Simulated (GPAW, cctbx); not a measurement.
# Spherical atoms fitted to a bonded crystal: SiO₂

SiO₂ (space group P4₂/mnm, No. 136); a = 4.249 Å and c = 2.703 Å. X-ray intensities were simulated from a PBE density from GPAW (a 550 eV cutoff and 5 × 5 × 7 k-points), with known thermal motion and noise (60,000 counts for the strongest reflection, and 1.5 % on top), and then refined in cctbx with spherical atoms, as is usual. The goodness of fit tells how far the misfit exceeds the noise, for three ranges of the data; d is the spacing of the reflecting planes.

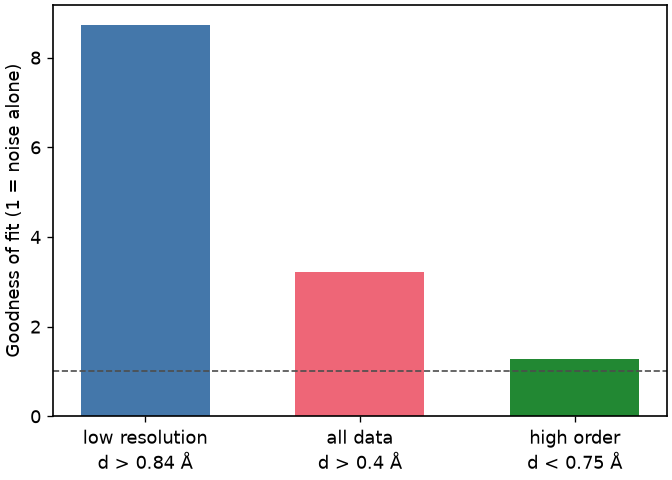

With the low-resolution data alone the goodness of fit is 8.7, with the high-order data 1.3. Electrons moved by bonding scatter mostly to low angles, and spherical atoms can't follow them there. In all three fits the displacement parameters stay within 5 % or three standard uncertainties of the true ones.

| data | unique reflections | goodness of fit | R1 (%) |
| --- | --- | --- | --- |
| low resolution | 30 | 8.74 | 1.80 |
| all data | 246 | 3.21 | 1.14 |
| high order | 202 | 1.27 | 0.83 |

Run times and hardware (SiO2), on shared hosts:

| program | run | level | atoms | k-mesh | cutoff | hardware | runs | wall time |
| --- | --- | --- | --- | --- | --- | --- | --- | --- |
| GPAW | SCF and density | PBE | 6 | 7×5×5 | 550 eV | 4 MPI ranks of Intel Xeon Platinum 8488C (Sapphire Rapids) | 1 | 8.5 s |
| cctbx | simulated reflections | – | – | – | – | 1 thread of Intel Xeon Platinum 8488C (Sapphire Rapids) | 1 | 0.22 s |
| cctbx | refinement | – | – | – | – | 1 thread of Intel Xeon Platinum 8488C (Sapphire Rapids) | 3 | 0.32 to 0.33 s each |

Each time is that of one step. Some steps read the files of earlier runs, which need not all be listed here.
